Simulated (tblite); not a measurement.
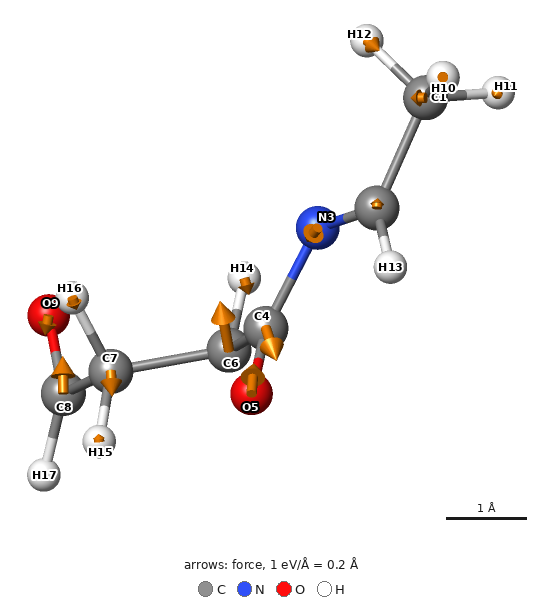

Starting geometry of C6H8NO2 (multiplicity 2) with the computed forces as orange arrows. The picture is a ball-and-stick view, seen from a free direction.

Level of theory: GFN2-xTB geometry optimisation, gas phase in tblite. 

What follows when this structure is relaxed?

Answer. It isn't relaxed: the largest force vector, on a C atom, is 3.60 eV/Å. The final displacements have little in common with the starting forces (cosine between the two patterns 0.11). The energy falls by 1.311 eV in 147 geometry steps. The atom that moves furthest after the best rigid fit is an O atom (2.11 Å). Largest moves by element: O 2.11 Å, H 1.63 Å, C 1.46 Å, N 0.64 Å. Near-neighbour distances that change, for instance: C–C 1.499 → 1.424 Å, C–H 1.131 → 1.086 Å, C–N 1.433 → 1.390 Å, C–H 1.114 → 1.077 Å. Bond angles that change, for instance: C–C–C 106.2° → 119.1°, C–C–O 115.6° → 126.8°, C–C–H 109.1° → 119.7°. Among other motions, groups turn about C–C by about 70°, C–N by about 40°, C–C by about 35°.

The GFN2-xTB geometry optimisation behind this (17 atoms in its input) took 0.83 s of wall time on one thread of Arm Neoverse V2, with a peak memory of 0.18 GiB. The host was shared with other jobs.
